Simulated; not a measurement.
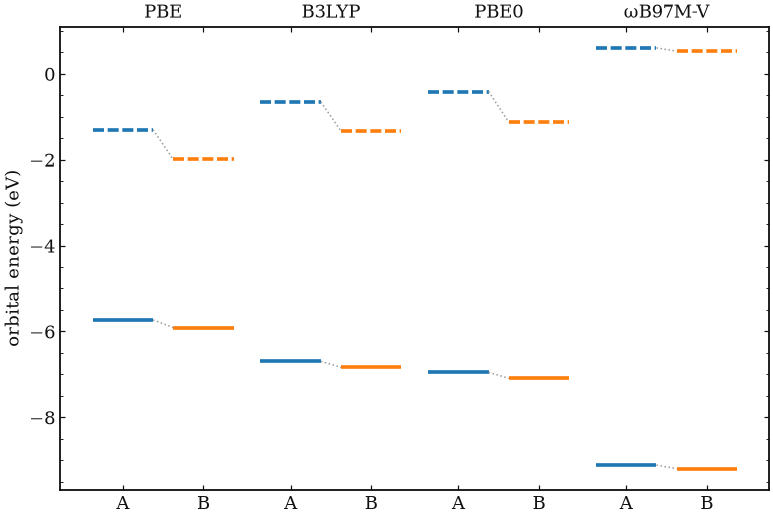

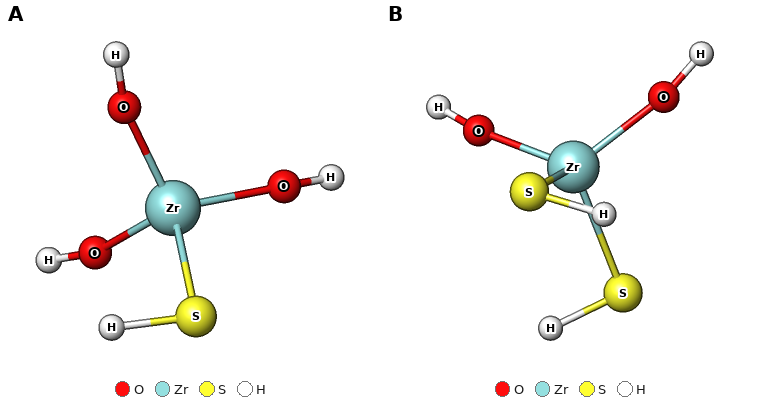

One change: A, ZrH₄SO₃ (SMILES [OH][Zr]([OH])([OH])[SH]), becomes B, ZrH₄S₂O₂ (SMILES [OH][Zr]([OH])([SH])[SH]). OH on Zr is replaced by SH. HOMO (solid) and LUMO (dashed) computed in def2-TZVPP at PBE0-D4/def2-TZVP geometries, both minima by their frequencies, gas phase. Empty levels above zero depend strongly on the basis.

Question: What does the change do to HOMO and LUMO?

Answer: PBE: the HOMO falls by 0.18 eV, the LUMO falls by 0.69 eV, and the separation goes from 4.43 to 3.92 eV. B3LYP: the HOMO falls by 0.14 eV, the LUMO falls by 0.68 eV, and the separation goes from 6.04 to 5.50 eV. PBE0: the HOMO falls by 0.14 eV, the LUMO falls by 0.72 eV, and the separation goes from 6.54 to 5.96 eV. ωB97M-V: the HOMO falls by 0.08 eV, the LUMO falls by 0.07 eV, and the separation goes from 9.72 to 9.73 eV.

Question: Do the functionals agree on the effect?

Answer: They agree on the direction for both levels; the HOMO shift lies between −0.18 and −0.08 eV and the LUMO shift between −0.72 and −0.07 eV, while the separations themselves differ by up to 5.8 eV between functionals.

Note: core potentials past krypton.
